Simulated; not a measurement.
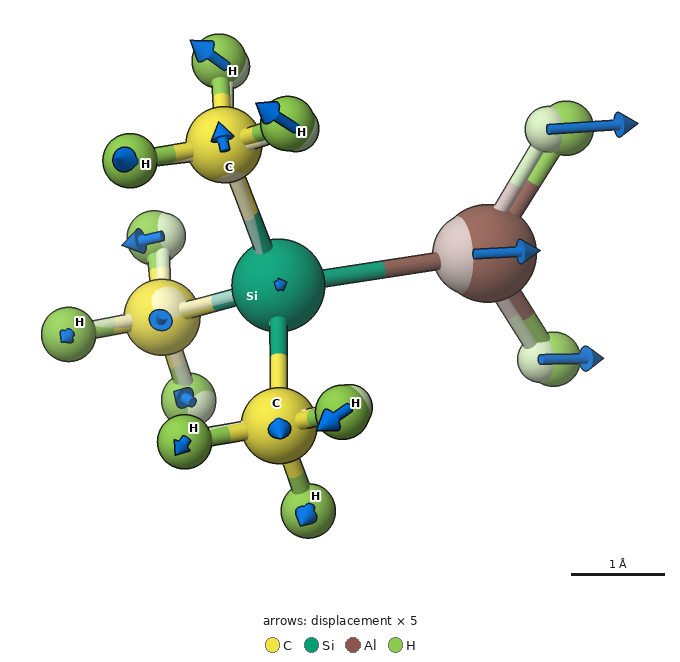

A relaxation of C₃H₁₁AlSi (coarse preliminary run). The starting structure is drawn faded, the final one solid; blue arrows show the displacements, magnified 5 times. The two geometries are superimposed by the best rigid fit.

The picture is a ball-and-stick view, seen at a tilt.

The start comes from a force field.

Method: RKS PBE-D4/def2-SVP.

Input file:
```yaml
crystal:
  periodic: [false, false, false]
  atoms:
    - {symbol: C, position_ang: [-0.651800, 0.576900, -1.609800]}
    - {symbol: Si, position_ang: [-0.007100, -0.010600, -0.009500]}
    - {symbol: C, position_ang: [1.640100, 0.759500, 0.273300]}
    - {symbol: C, position_ang: [0.238100, -1.854500, -0.087900]}
    - {symbol: Al, position_ang: [-1.453800, 0.569800, 1.737800]}
    - {symbol: H, position_ang: [-0.017200, 0.363000, -2.452500]}
    - {symbol: H, position_ang: [-1.669800, 0.168600, -1.792600]}
    - {symbol: H, position_ang: [-0.762200, 1.742700, -1.581600]}
    - {symbol: H, position_ang: [2.090300, 0.400400, 1.288100]}
    - {symbol: H, position_ang: [1.574200, 1.863000, 0.356900]}
    - {symbol: H, position_ang: [2.345800, 0.483700, -0.521700]}
    - {symbol: H, position_ang: [-0.813700, -2.311200, -0.242400]}
    - {symbol: H, position_ang: [0.798100, -2.114300, -0.929500]}
    - {symbol: H, position_ang: [0.551700, -2.226600, 0.892600]}
    - {symbol: H, position_ang: [-1.778300, 2.098600, 2.049200]}
    - {symbol: H, position_ang: [-2.107400, -0.531800, 2.673800]}
basis:
  gaussian: {orbitals: def2-SVP}
hamiltonian: {xc: pbe, dispersion: d4}
relax: {f_tol: 0.03, max_steps: 200}
```

Run as
```bash
dft run in.yaml --threads 4 --pin off --events-out ev --progress --plain --max-ram 11315MiB
```

> What did the optimiser do to the structure, and how much energy did it gain?

The largest move after the best rigid fit is that of H16, 0.22 Å. By element the largest moves are H 0.22 Å, Al 0.16 Å, C 0.07 Å, Si 0.03 Å. Near-neighbour distances that change, for instance: Si2–Al5 2.342 → 2.475 Å, C1–Si2 1.823 → 1.907 Å, Si2–C3 1.840 → 1.908 Å, C4–H13 1.044 → 1.111 Å. Bond angles that change, for instance: H13–C4–H14 118.9° → 108.0°, Si2–C4–H12 106.1° → 111.2°, Si2–C1–H6 114.5° → 110.1°. Over 4 geometry steps the energy falls by 0.539 eV. Largest force component: 3.4 eV/Å at the start, 0.018 eV/Å at the end. Cost: 11 s on 4 threads of Arm Neoverse V2 (shared host).
